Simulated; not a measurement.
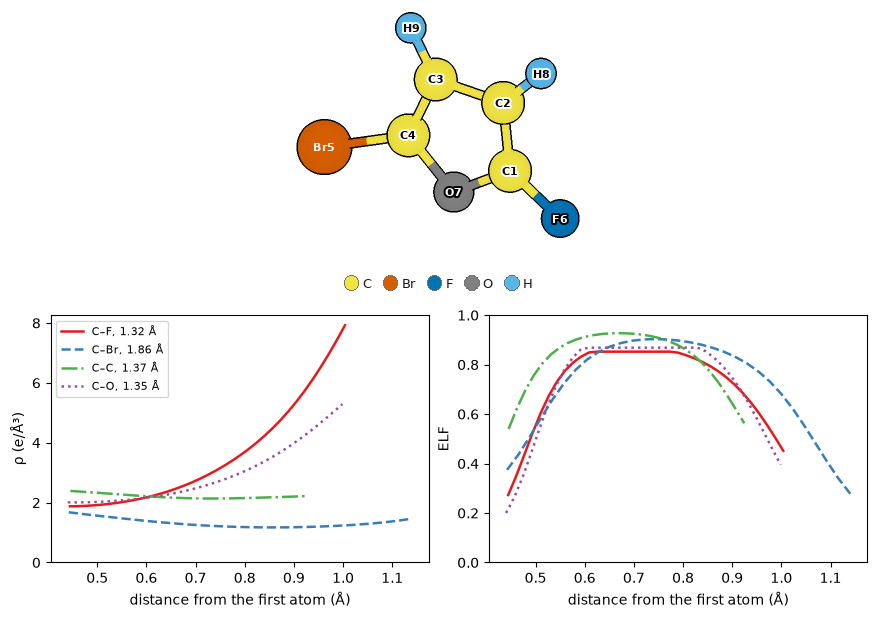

*C4H2BrFO (SMILES Fc1ccc(Br)o1). Total electron density and ELF along straight lines between neighbouring atoms. The curves leave out the atomic cores. The structure is drawn too.*

Geometry: PBE-D3(BJ)/def2-SVP.

Method: isolated molecule in a Gaussian basis; Kohn-Sham density functional theory, functional PBE0.

```xyz
9

C    -0.3765   -1.9594   -0.7468
C    -0.0606   -0.8575   -1.4968
C     0.4573    0.0987   -0.5496
C     0.4052   -0.5144    0.6789
Br    0.8861    0.0508    2.3858
F    -0.8829   -3.1341   -1.0586
O    -0.1075   -1.7844    0.5687
H    -0.1810   -0.7435   -2.5780
H     0.8211    1.1103   -0.7546
```

What can be read from the curves?

Answer. C–F (1.32 Å): ρ is about 2.5 e/Å³ halfway; the ELF peaks at about 0.85 between the atoms; a shared but strongly polarised pair.
C–Br (1.86 Å): the density is about 1.2 e/Å³ at the midpoint; the ELF peaks at about 0.90 between the atoms, as expected for a covalent bond.
C–C (1.37 Å): ρ is about 2.1 e/Å³ halfway; the ELF peaks at about 0.95 between the atoms; a covalent bond.
C–O (1.35 Å): the density is about 2.4 e/Å³ at the midpoint, with its minimum of 2 e/Å³ about 0.5 Å from C; the ELF peaks at about 0.85 between the atoms: a shared but strongly polarised pair.

Run time: the run behind this (9 atoms in its input) took 12 s (wall time) on 2 threads of Intel Xeon at 2.7 GHz. The command was `dft run input.yaml --threads 2 --pin off --max-ram 4350MiB --events-out events.jsonl --progress --plain --runs-dir runs`. The host was shared, so the time is rough. The program was a development build.
